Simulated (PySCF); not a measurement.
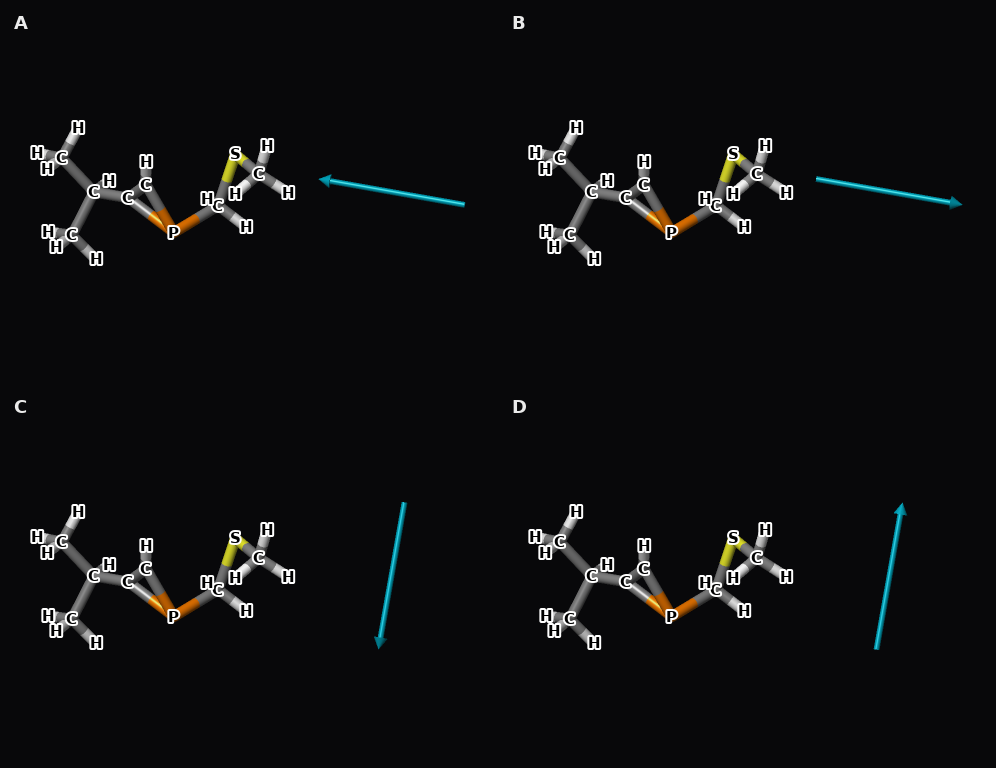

The same molecule four times, each with an arrow. Computed geometry: GFN2-xTB optimisation. No frequency run is at hand to confirm it as a minimum. Method: PBE0/pcSseg-1, gas phase (PySCF 2.14.0).

**Which arrow points along the dipole moment, from the negative to the positive end?**

A. The dipole moment is 0.85 D.

The geometry is semi-empirical. Around P such bond lengths and angles can be off by a tenth of an ångström or more and by several degrees, and values that hang on the shape move with them.

The PBE0/pcSseg-1 NMR shielding run behind this (22 atoms in its input) took 2.7 min on one thread (processor not recorded).
